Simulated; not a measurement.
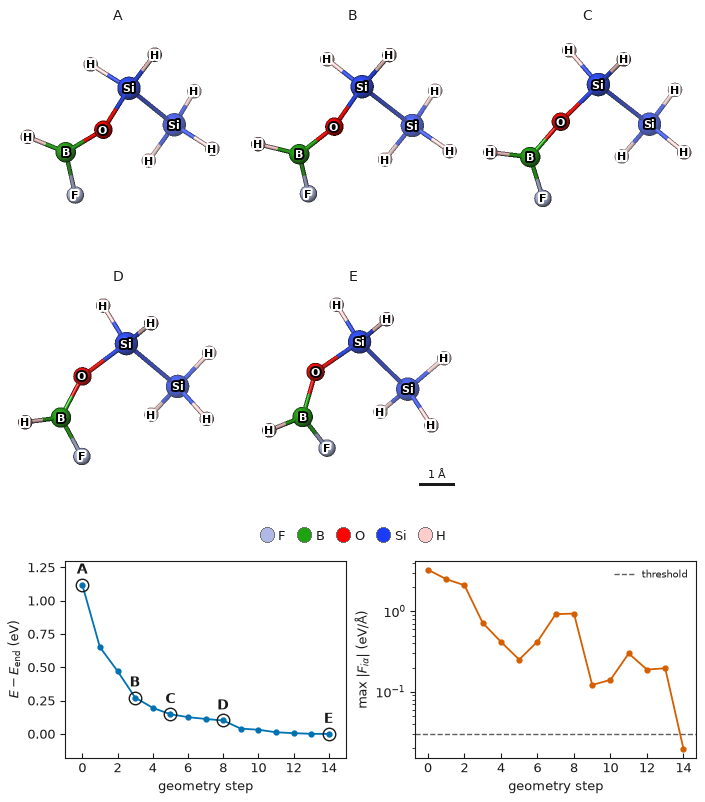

Frames of a relaxation of BSi2H6OF (coarse preliminary run), marked on the history of the run. A ball-and-stick model, seen at a tilt.

The start comes from a force field.

Computed with an electronic-structure code, RKS PBE-D4/def2-SVP.

Input
```yaml
crystal:
  periodic: [false, false, false]
  atoms:
    - {symbol: F, position_ang: [-2.282000, -0.537100, 0.969100]}
    - {symbol: B, position_ang: [-1.940500, 0.733700, 0.305500]}
    - {symbol: O, position_ang: [-0.707000, 1.385100, 0.649700]}
    - {symbol: Si, position_ang: [0.571400, 0.801900, -0.455100]}
    - {symbol: Si, position_ang: [1.243200, -1.222000, 0.184100]}
    - {symbol: H, position_ang: [-2.674600, 1.275700, -0.455700]}
    - {symbol: H, position_ang: [1.663700, 1.721900, -0.474700]}
    - {symbol: H, position_ang: [-0.013000, 0.722300, -1.823000]}
    - {symbol: H, position_ang: [0.125200, -2.150400, 0.262200]}
    - {symbol: H, position_ang: [1.817700, -1.104700, 1.574300]}
    - {symbol: H, position_ang: [2.261200, -1.683500, -0.715700]}
basis:
  gaussian: {orbitals: def2-SVP}
hamiltonian: {xc: pbe, dispersion: d4}
relax: {f_tol: 0.03, max_steps: 200}
```

Run as
```bash
dft run in.yaml --threads 4 --pin off --events-out ev --progress --plain --max-ram 10444MiB
```

**Describe the path.**

The energy falls by 1.121 eV in 14 geometry steps. The largest force component goes from 3.3 to 0.02 eV/Å. The atom that moves furthest after the best rigid fit is H6 (1.16 Å). By element the largest moves are H 1.16 Å, O 1.00 Å, F 0.57 Å, Si 0.31 Å, B 0.19 Å. Near-neighbour distances that change, for instance: Si4–Si5 2.226 → 2.358 Å, F1–B2 1.474 → 1.347 Å, B2–O3 1.437 → 1.350 Å, Si4–H7 1.428 → 1.503 Å. Bond angles that change, for instance: B2–O3–Si4 108.5° → 133.4°, F1–B2–H6 122.6° → 118.6°, O3–Si4–H7 110.2° → 106.2°. Among other motions, groups turn about B2–O3 by about 90°, O3–Si4 by about 80°. Cost: 19 s on 4 threads of Arm Neoverse V1 (shared host). From step 0 to 3: H6 moves most (0.29 Å), energy −0.847 eV. From step 3 to 5: O3 moves most (0.40 Å), energy −0.125 eV. From step 5 to 8: H6 moves most (0.40 Å), energy −0.047 eV. From step 8 to 14: F1 moves most (0.44 Å), energy −0.101 eV.

| step | E − E(0), eV | largest force component, eV/Å |
| --- | --- | --- |
| 0 | 0.0000 | 3.2897 |
| 1 | -0.4693 | 2.5125 |
| 2 | -0.6483 | 2.1090 |
| 3 | -0.8473 | 0.7189 |
| 4 | -0.9246 | 0.4171 |
| 5 | -0.9726 | 0.2512 |
| 6 | -0.9945 | 0.4195 |
| 7 | -1.0081 | 0.9215 |
| 8 | -1.0196 | 0.9379 |
| 9 | -1.0807 | 0.1214 |
| 10 | -1.0890 | 0.1407 |
| 11 | -1.1079 | 0.2995 |
| 12 | -1.1146 | 0.1888 |
| 13 | -1.1196 | 0.1960 |
| 14 | -1.1205 | 0.0195 |
